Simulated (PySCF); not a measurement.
**C₂H₈OSi: density, localisation and related maps**

Input

```
{"job": {"kind": "sp", "xc": "wB97X", "basis": "def2-TZVP", "d3": "d3bj", "grid": 2}, "charge": 0, "multiplicity": 1}
C     -1.775933     0.617134     0.440157
C     -0.649588    -0.095942    -0.269008
O      0.563008     0.162371     0.397668
Si     2.037209    -0.413125    -0.113143
H     -2.735018     0.425320    -0.064015
H     -1.852999     0.273066     1.482154
H     -1.597195     1.702525     0.451190
H     -0.847919    -1.185757    -0.296717
H     -0.590161     0.243041    -1.322479
H      2.352410     0.074557    -1.493763
H      2.051171    -1.910594    -0.133666
H      3.050176     0.093013     0.850885
```

Launched as:

```sh
OMP_NUM_THREADS=1 python redox_run.py task.json out
```

Geometry: PBE0-D3(BJ)/def2-SVP.

Level of theory: DFT single point, gas phase, functional wB97X (PySCF 2.14.0, density-fitted response routines).

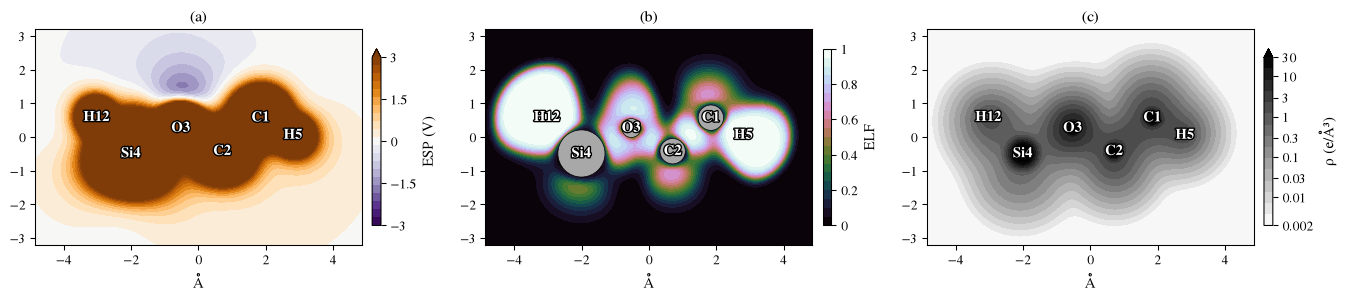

Figure 1. (a) molecular electrostatic potential; (b) ELF; (c) total electron density on the plane of atoms C1, C2 and O3. Grey discs cover the atomic cores in the ELF map.

**What do the fields say about this system?**

- The section cuts through C, O, Si and H sites.
- C–O (1.41 Å): ρ is about 2 e/Å³ halfway, with its minimum of 1.7 e/Å³ about 0.5 Å from C; the ELF peaks at about 0.85 between the atoms (a shared but strongly polarised pair).
- C–C (1.51 Å): ρ at the midpoint is about 1.8 e/Å³; the ELF peaks at about 0.95 between the atoms, as expected for a shared electron pair.
- Si–O (1.66 Å): ρ is about 1.1 e/Å³ halfway; the ELF peaks at about 0.85 between the atoms (a polar covalent bond).
- C–H (1.10 Å): ρ is about 1.9 e/Å³ halfway; the ELF climbs to about 1 towards the hydrogen, as it does in any bond to H: an ordinary covalent bond to hydrogen.
- Si–H (1.49 Å): ρ is about 0.83 e/Å³ halfway; the ELF climbs to about 1 towards the hydrogen.
- The ELF also peaks beside O3, away from the bonds: lone-pair regions.
- In this plane, outside the dense part of the molecule, the potential is most negative (−1.6 V) near O3.

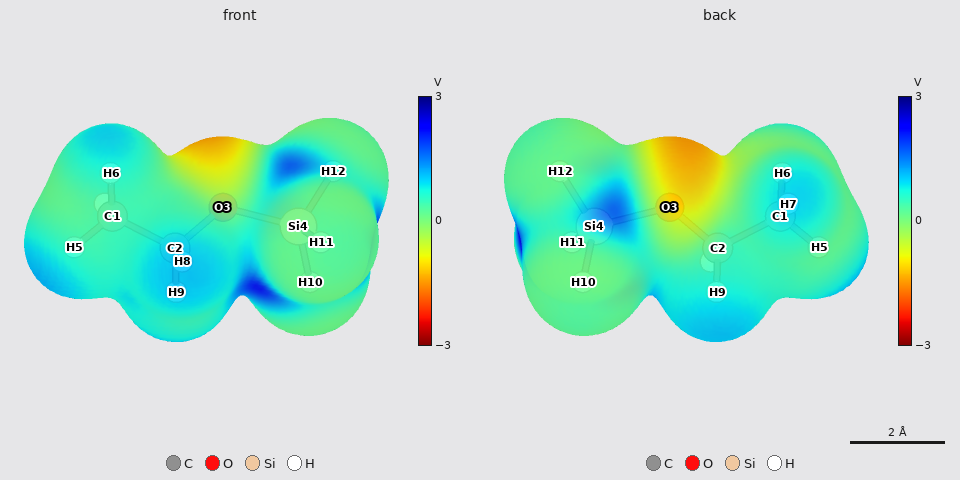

Figure 2. The molecular electrostatic potential painted on the density surface at 0.004 e/bohr³, seen from the front and from behind; the colour scale runs from red (negative) to blue (positive).

**Where is the surface potential most negative and most positive?**

The most negative region (about −1.4 V, or −32 kcal/mol for a unit charge) lies over O3, the most positive (about +2.2 V, or +51 kcal/mol for a unit charge) over Si4. O3 is a likely acceptor of a hydrogen bond.

**How polar is the molecule by this calculation?**

Its dipole moment is 1.05 D.

Time and hardware: the PySCF run behind this (12 atoms in its input) took 31 s on one thread of Intel Xeon at 2.5 GHz, with a peak memory of 0.64 GiB. The host was shared with other jobs.
